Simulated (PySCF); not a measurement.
Frequency calculation of CuN₂H₄ (charge −1)

- system: CuN₂H₄, charge −1, SMILES [NH2][Cu-][NH2]
- method: HF/LANL2TZ, RHF, dispersion D3(0), core potentials lanl2tz (PySCF 2.14.0)

The geometry was optimised with HF/LANL2TZ symmetrised. Figures and captions count atoms from 1; the log counts them from 0 in places.

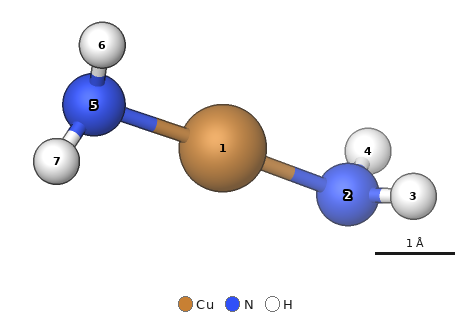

Figure 1. The input geometry (ball-and-stick view, seen at a tilt; atoms are numbered from 1 in the order of the input). Sticks mark near contacts. Bond lengths as drawn: Cu–N 1.93 Å and H–N 1.01 Å.

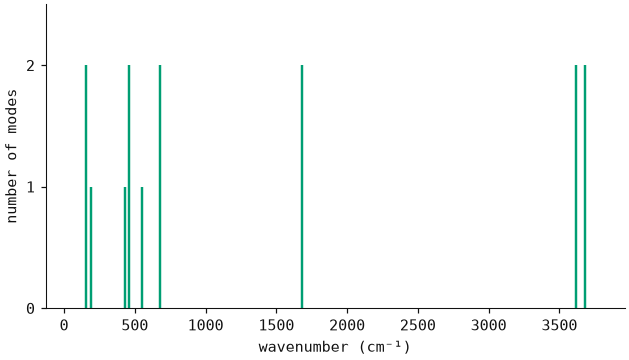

Figure 2. Harmonic vibrational wavenumbers from the force constants; neighbouring modes closer than 16 cm⁻¹ are counted in one stick. 15 modes from 149 to 3679 cm⁻¹, none imaginary.

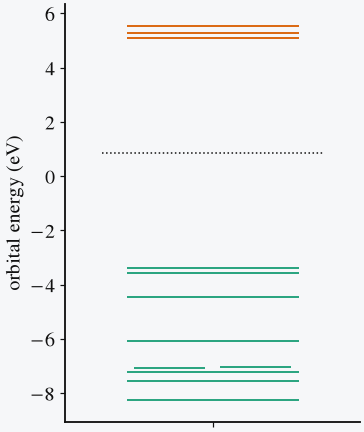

Figure 3. Orbital energies near the frontier; the dotted line parts filled from empty levels, and levels within 0.02 eV of each other stand side by side. Highest filled −3.39 eV, lowest empty 5.09 eV, 8.48 eV apart.

The input that produced these results follows, with the program's output.

## Input (calc.py)
```python
# [Cu(NH2)2]-
from pyscf import gto, symm
from pyscf.hessian import thermo

mol = gto.Mole()
mol.atom = '''
Cu   0.000364   0.000390  -0.000012
N   -0.140752   0.134317   1.920920
H    0.195362   1.001121   2.308361
H    0.348638  -0.578922   2.436952
N    0.083082  -0.196041  -1.918971
H    0.912276   0.184354  -2.345785
H   -0.677810   0.226618  -2.425830
'''
mol.max_memory = 1860
mol.verbose = 3
mol.charge = -1
mol.spin = 0
mol.basis = {'default': 'lanl2tz', 'N': '6-311g**', 'H': '6-311g**'}
mol.ecp = {'Cu': 'lanl2tz'}
mol.build()

myscf = mol.RHF()
myscf = myscf.density_fit(auxbasis='def2-universal-jkfit')
myscf.disp = 'd3zero'
myscf.kernel()
if not myscf.converged:
    myscf = myscf.newton().run(myscf.mo_coeff, myscf.mo_occ)

etot = myscf.e_tot
print('E = %.10f Eh' % etot)
hess = myscf.Hessian().kernel()
modes = thermo.harmonic_analysis(mol, hess)
thermo.dump_normal_mode(mol, modes)
symm.geom.TOLERANCE = 1e-3  # for the symmetry number
th = thermo.thermo(myscf, modes['freq_au'], 800, 101325)
thermo.dump_thermo(mol, th)
```

Command:
```bash
OMP_NUM_THREADS=1 python calc.py
```

## What the program printed
```
converged SCF energy = -306.25365220099
E = -306.2536522010 Eh

WARN: DFTD3 does not support analytical Hessian, using finite difference

WARN: Mole.unit (angstrom) is changed to Bohr

Mode                                 0                   1                   2
Irrep
Freq [cm^-1]                      149.0124            155.0533            187.7457
Reduced mass [au]                   1.9798              4.0247              1.4442
Force const [Dyne/A]                0.0259              0.0570              0.0300
Char temp [K]                     214.3957            223.0872            270.1242
Normal mode                   x     y     z       x     y     z       x     y     z
       0  Cu                -0.04 -0.04  0.00    0.05 -0.05  0.01    0.03  0.03 -0.00
       1   N                 0.08  0.06  0.01   -0.10  0.09 -0.02   -0.04 -0.08  0.00
       2   H                -0.08  0.20 -0.15   -0.13  0.13 -0.07   -0.46  0.08  0.02
       3   H                 0.33  0.25  0.03   -0.18  0.14  0.13    0.31  0.15 -0.02
       4   N                 0.06  0.08 -0.01   -0.09  0.09 -0.02   -0.08 -0.05  0.00
       5   H                 0.21 -0.06  0.14   -0.14  0.12 -0.07    0.11 -0.46 -0.01
       6   H                 0.23  0.35 -0.05   -0.14  0.17  0.13    0.13  0.32  0.00
Mode                                 3                   4                   5
Irrep
Freq [cm^-1]                      431.8888            454.2595            466.6123
Reduced mass [au]                   5.9612              1.3562              1.2145
Force const [Dyne/A]                0.6551              0.1649              0.1558
Char temp [K]                     621.3918            653.5783            671.3513
Normal mode                   x     y     z       x     y     z       x     y     z
       0  Cu                 0.00  0.00 -0.00   -0.01  0.01  0.01   -0.01 -0.01  0.00
       1   N                -0.04  0.01  0.17    0.08  0.00 -0.06    0.06  0.01  0.05
       2   H                 0.17 -0.01  0.05   -0.34 -0.01  0.29   -0.31  0.04  0.28
       3   H                 0.15  0.01  0.00   -0.32 -0.05  0.23   -0.30  0.01  0.38
       4   N                 0.01 -0.05 -0.17    0.00 -0.08 -0.06    0.00  0.06 -0.05
       5   H                -0.02  0.16 -0.05   -0.01  0.35  0.28    0.05 -0.31 -0.28
       6   H                -0.00  0.15 -0.01    0.03  0.33  0.21    0.02 -0.31 -0.37
Mode                                 6                   7                   8
Irrep
Freq [cm^-1]                      550.3603            679.8727            681.8813
Reduced mass [au]                   5.0309              1.1244              1.1423
Force const [Dyne/A]                0.8978              0.3062              0.3129
Char temp [K]                     791.8459            978.1854            981.0753
Normal mode                   x     y     z       x     y     z       x     y     z
       0  Cu                -0.00  0.00  0.07   -0.01 -0.01  0.00   -0.01  0.01 -0.00
       1   N                -0.00 -0.01 -0.14    0.01  0.06 -0.01    0.02 -0.06  0.00
       2   H                 0.06 -0.01 -0.20   -0.14 -0.10  0.47    0.09  0.11 -0.43
       3   H                 0.05 -0.01 -0.18    0.12 -0.15 -0.40   -0.14  0.16  0.43
       4   N                 0.01  0.00 -0.14    0.06  0.01  0.00    0.06 -0.01  0.00
       5   H                 0.01 -0.06 -0.19   -0.11 -0.16 -0.46   -0.12 -0.11 -0.42
       6   H                 0.00 -0.06 -0.18   -0.15  0.12  0.40   -0.15  0.14  0.43
Mode                                 9                  10                  11
Irrep
Freq [cm^-1]                     1678.1492           1679.8620           3616.7078
Reduced mass [au]                   1.0917              1.0929              1.0506
Force const [Dyne/A]                1.8113              1.8171              8.0968
Char temp [K]                    2414.4831           2416.9474           5203.6373
Normal mode                   x     y     z       x     y     z       x     y     z
       0  Cu                 0.00  0.00 -0.00   -0.00  0.00  0.00    0.00 -0.00 -0.00
       1   N                 0.03  0.01  0.05   -0.03 -0.01 -0.05    0.03  0.01  0.03
       2   H                -0.25  0.24 -0.33    0.25 -0.24  0.32   -0.14 -0.43 -0.17
       3   H                -0.19 -0.33 -0.28    0.19  0.34  0.28   -0.22  0.36 -0.24
       4   N                 0.00  0.03 -0.05    0.00  0.03 -0.05   -0.00 -0.02  0.03
       5   H                 0.27 -0.22  0.33    0.27 -0.22  0.32    0.42  0.16 -0.19
       6   H                -0.31 -0.21  0.29   -0.31 -0.21  0.30   -0.39  0.18 -0.23
Mode                                12                  13                  14
Irrep
Freq [cm^-1]                     3618.2756           3678.7060           3678.7750
Reduced mass [au]                   1.0504              1.0895              1.0896
Force const [Dyne/A]                8.1021              8.6872              8.6878
Char temp [K]                    5205.8929           5292.8388           5292.9381
Normal mode                   x     y     z       x     y     z       x     y     z
       0  Cu                 0.00  0.00 -0.00    0.00 -0.00  0.00   -0.00 -0.00  0.00
       1   N                 0.03  0.00  0.03    0.00 -0.05  0.00    0.01 -0.06  0.00
       2   H                -0.14 -0.43 -0.17    0.15  0.38  0.18    0.17  0.43  0.20
       3   H                -0.22  0.37 -0.24   -0.22  0.32 -0.23   -0.24  0.36 -0.26
       4   N                 0.00  0.02 -0.03    0.06 -0.00  0.00   -0.05  0.00 -0.00
       5   H                -0.42 -0.16  0.19   -0.41 -0.19  0.22    0.37  0.17 -0.19
       6   H                 0.39 -0.18  0.23   -0.38  0.21 -0.26    0.34 -0.19  0.23
temperature 800.0000 [K]
pressure 101325.00 [Pa]
Rotational constants [GHz] 156.87387 3.93486 3.92776
Symmetry number 2
Zero-point energy (ZPE) 0.04945 [Eh]   129837.661 [J/mol]
                           tot       elec      trans        rot        vib
Entropy [J/mol/K]       399.687      0.000    186.134    100.310    113.243
Cv [J/mol/K]            105.903      0.000     12.472     12.472     80.960
Cp [J/mol/K]            114.218      0.000     20.786     12.472     80.960
Internal energy [J/mol]                      9977.352   9977.352 172926.413
Internal energy [Eh]   -306.18019  -306.25365
Enthalpy [J/mol]                            16628.920   9977.352 172926.413
Enthalpy [Eh]          -306.17765
Gibbs free energy [J/mol]                  -132278.345 -70270.550  82332.299
Gibbs free energy [Eh] -306.29944
```

## Summary

```tsv
quantity	value
outcome	converged
total energy	−306.253652 hartree
dispersion energy	−0.004736 hartree
basis functions	95
HOMO	−3.39 eV
LUMO	5.09 eV
zero-point energy	0.049453 hartree
wavenumbers, lowest and highest	149 and 3679 cm⁻¹
hardware	1 thread of Intel Xeon @ 2.50GHz (Skylake/Cascade Lake), 189 GiB of memory available, shared host
wall time	69 s
peak memory	0.83 GiB
```

## Notes

Also noted for this run: dipole of an ion depends on the origin.
